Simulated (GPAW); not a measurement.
**TiSe2 (2H monolayer): changed settings of a GW run in GPAW**

Aim: change inputs of a GW run on TiSe2 (2H monolayer) and see what moves.

Main program and level: GPAW 26.7.0; LDA and many-body steps on it, plane waves.

### Step 1. The structure

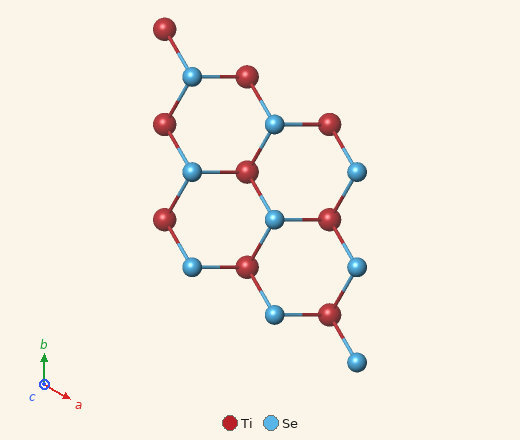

Start, viewed from above; titanium red, selenium blue. 3×3×1 cells are drawn.

The cell holds 3 atoms: 1 Ti and 2 Se. Cell: a = 3.392 Å, b = 3.392 Å, c = 14.600 Å, α = 90.0°, β = 90.0°, γ = 120.0°. Vacuum lies along c.

Structure file:

```xyz
3
Lattice="3.3924 0.0000 0.0000 -1.6962 2.9379 0.0000 0.0000 0.0000 14.6000" Properties=species:S:1:pos:R:3
Ti    0.0000    1.9586    7.3000
Se    1.6962    0.9793    8.9032
Se    1.6962    0.9793    5.6968
```

The structure was relaxed with LDA. The runs that relaxed it are not among those shown.

### Step 2. Base

This step: GPAW 26.7.0; G0W0 on LDA, plane waves, PAW.

Now the one-shot GW correction: screening in the RPA, then the self-energy of the levels asked for.

run.py

```python
import json
import numpy as np
from gpaw.mpi import world
from gpaw.response.g0w0 import G0W0

gw = G0W0('full.gpw',
    filename='gw',
    kpts=[0, 12, 18],
    bands=(10, 14),
    ecut=24,
    nbands=38,
    truncation='2D',
    integrate_gamma='sphere',
    q0_correction=True,
    frequencies={'type': 'nonlinear', 'domega0': 0.15, 'omega2': 15.0},
    eta=0.1,
    nblocksmax=True)
gw.calculate()
res = {mode: {k: v for k, v in r.items() if k != 'sigma_eskwn'}
       for mode, r in gw.all_results.items()}

if world.rank == 0:
    with open('result.json', 'w') as f:
        json.dump(res, f, default=lambda x: x.tolist())
```

The run is started by

```sh
$ mpirun -n 8 gpaw python run.py
```

Numbers of over 12 decimals in the logs are rounded to 6 here.

Log:

```text
Using integrator: PointIntegrator
NonLinearFrequencyDescriptor(from 0.000 to 75.270 eV, 164 points)
Nonperiodic BCs:  [False False  True]
Using integrator: PointIntegrator
NonLinearFrequencyDescriptor(from 0.000 to 75.270 eV, 164 points)
Nonperiodic BCs:  [False False  True]
Applying analytical 2D correction to W:
    Evaluating Gamma point contribution to W on a 15x15x1 grid
  ___  _ _ _
 |   || | | |
 | | || | | |
 |__ ||_____|
 |___|

BZ k-points: Symmetries present (total): 12

  [... matrices ...]
144 k-points: 12 x 12 x 1 Monkhorst-Pack grid + [1/24,1/24,0.000000]
19 k-points in the irreducible part of the Brillouin zone
       k-points in crystal coordinates                weights
   0:    -0.00000000   -0.00000000    0.00000000          1/144
   1:     0.08333333   -0.00000000    0.00000000          6/144
   2:     0.16666667   -0.08333333    0.00000000          6/144
   3:     0.16666667   -0.00000000    0.00000000          6/144
   4:     0.25000000   -0.08333333    0.00000000         12/144
   5:     0.25000000   -0.00000000    0.00000000          6/144
   6:     0.33333333   -0.16666667    0.00000000          6/144
   7:     0.33333333   -0.08333333    0.00000000         12/144
   8:     0.33333333   -0.00000000    0.00000000          6/144
   9:     0.33333333    0.33333333    0.00000000          2/144
          ...
  18:     0.50000000    0.50000000    0.00000000          3/144

Distributing spins, k-points and bands (1 x 3 x 4) over 2 processes
Number of blocks: 4

Quasi particle states:
k-points (IBZ indices): [0, 12, 18]
Band range: (10, 14)
  [... matrices ...]
Computational parameters:
Plane wave cut-off: 24 eV
Number of bands: 38
Coulomb cutoff: 2D
Broadening: 0.1 eV

fxc modes: GW
Kernel: RPA
Using full-frequency real axis integration
Summing all q:

Calculating screened Coulomb potential
2D Coulomb truncation
NonLinearFrequencyDescriptor(from 0.000 to 75.270 eV, 164 points)
Removing empty qpoint cache files...

Calculating chi0 body with:
    Ground state adapter containing:
    Number of spins: 1
    Number of kpoints: 144
    Number of irreducible kpoints: 19
    Number of completely occupied states: 12
    Number of partially occupied states: 12
    Occupied states memory: 4.271484375 M / cpu

    Linear response parametrization:
    q_c: [-2.0816681711721685e-17, -2.0816681711721685e-17, 0.0]
    Number of frequency points: 164
    Planewave cutoff: 24.0
    Number of bands: 38
    Number of planewaves: 53
    Broadening (eta): 0.1
    comm.size: 8
    kncomm.size: 2
    blockcomm.size: 4

    Memory estimate of potentially large arrays:
        chi0_wGG: 1.757339 M / cpu
Integrating chi0 body.

Symmetries of q_c:
    Direct symmetries (Uq -> q): 12
    Indirect symmetries (TUq -> q): 12
In total 24 allowed symmetries.

  [... matrices ...]
19 groups of equivalent kpoints. 86.805556% reduction.

Integral kind: spectral function
Integrating chi0 head and wings.

Symmetries of q_c:
    Direct symmetries (Uq -> q): 12
    Indirect symmetries (TUq -> q): 12
In total 24 allowed symmetries.

  [... matrices ...]
19 groups of equivalent kpoints. 86.805556% reduction.

Integral kind: spectral function wings

Calculating chi0 body with:
    Ground state adapter containing:
    Number of spins: 1
    Number of kpoints: 144
    Number of irreducible kpoints: 19
    Number of completely occupied states: 12
    Number of partially occupied states: 12
[... the further q-points ...]

Results:
f:      Occupation numbers
eps:     KS-eigenvalues [eV]
vxc:     KS vxc [eV]
exx:     Exact exchange [eV]
sigma:   Self-energies [eV]
dsigma:  Self-energy derivatives
Z:       Renormalization factors
qp:      QP-energies [eV]

k-point 0 (0): (-0.000, -0.000, 0.000)                GW
band       f     eps     vxc     exx   sigma  dsigma       Z      qp
                                                                   GW
  10   1.000  -1.032 -18.802 -19.220   1.962  -0.507   0.664  -0.008
  11   1.000  -1.032 -18.802 -19.220   1.962  -0.507   0.664  -0.008
  12   0.000   0.247 -18.769 -11.126  -4.576  -0.702   0.588   2.049
  13   0.000   2.278 -19.453 -14.005  -2.776  -0.575   0.635   3.974

k-point 1 (12): (0.417, -0.000, 0.000)                GW
band       f     eps     vxc     exx   sigma  dsigma       Z      qp
                                                                   GW
  10   1.000  -1.648 -16.089 -18.063   2.749  -0.550   0.645  -1.149
  11   1.000  -1.358 -16.341 -17.502   2.057  -0.475   0.678  -0.750
[...]
k-point 2 (18): (0.500, 0.500, 0.000)                GW
band       f     eps     vxc     exx   sigma  dsigma       Z      qp
                                                                   GW
[...]
11   1.000  -1.322 -16.151 -17.440   2.123  -0.468   0.681  -0.754
  12   0.000  -0.642 -16.579 -10.932  -3.179  -0.521   0.657   0.980
  13   0.000   1.353 -22.251 -13.605  -5.070  -0.581   0.633   3.616
```

Wall time 79 s (8 MPI ranks of Arm Neoverse V1, shared host); peak memory 3.7 GiB.

This step gave:

```
G0W0 gap on the points computed              : 0.9883 eV
least direct G0W0 gap on the computed points : 1.734 eV
Z at the valence top                         : 0.6635
Z at the conduction bottom                   : 0.6574
starting gap on the mesh                     : 0.3633 eV
k of the valence top                         : 0, 0, 0
k of the conduction bottom                   : 0.5, 0.5, 0
```

The gap on the mesh goes from 0.36 eV to 0.99 eV, a correction of +0.63 eV.

### Step 3. Unknown kernel

This step: G0W0 with a vertex from the B3LYP kernel on LDA, plane waves, PAW.

run.py, as its differences from that of step 2:

```diff
@@ -9,4 +9,4 @@
     bands=(10, 14),
-    ecut=24,
-    nbands=38,
+    ecut=32,
+    nbands=59,
     truncation='2D',
@@ -16,3 +16,4 @@
     eta=0.1,
-    nblocksmax=True)
+    nblocksmax=True,
+    xc='B3LYP')
 gw.calculate()
```

The run is started by

```sh
$ mpirun -n 8 gpaw python run.py
```

Log:

```text
Using integrator: PointIntegrator
NonLinearFrequencyDescriptor(from 0.000 to 84.506 eV, 170 points)
Nonperiodic BCs:  [False False  True]
Using integrator: PointIntegrator
NonLinearFrequencyDescriptor(from 0.000 to 84.506 eV, 170 points)
Nonperiodic BCs:  [False False  True]

--- the script ended with ---
AttributeError: 'XCFlags' object has no attribute 'xc'
```

Wall time 13 s (8 MPI ranks); peak memory 1.5 GiB.

The run stopped with an error after 13 s.

The program's words: AttributeError: 'XCFlags' object has no attribute 'xc'

The fault put into this input: unknown kernel.

### Step 4. Side by side

Times are wall times on 8 MPI ranks of Arm Neoverse V1, shared host, good to a factor of about two.

```csv
run,mesh,bands,screening cutoff (eV),DFT gap (eV),gap on the mesh (eV),direct (eV),time
base,12×12×1,38,24,0.363,0.988,1.734,79 s
```

### Step 5. Outcome

| Item | Value |
| --- | --- |
| base | 0.988 eV |
| known limits | not at the basis limit; no spin-orbit coupling |

What this shows: Bands and cutoff are finite, so the gap is not at the basis limit. The miss can reach some tenths of an eV and take either sign; the mesh is an error of its own. These stock PAW sets were not made for GW; the filled d or f shell of Se lies in the frozen core, which bears on start and correction. In the G0W0 run levels were corrected at 3 k points alone, so a gap called «on the mesh» is the least over those, and an edge elsewhere would be missed. Mesh or cutoff lie under what a gap needs, so these runs test behaviour and cost; their gaps are not to be quoted. The many-body steps are scalar-relativistic: spin-orbit coupling is not in them.

[Paths, hosts, dates, memory and timing lines, banners, echoed tables and standing remarks are left out of the program output.]

[Logs are printed without paths, hosts, clocks, repeated set-up lines and the standing remarks that a program may print on its own settings, such as how far it seeks lower states.]

[Runs of the session that timed out or met a known fault of the program may be left out.]

[Hosts, paths, dates, database ids (printed as entryN), source tags and the programs' standing remarks are cut or masked in the printed files.]
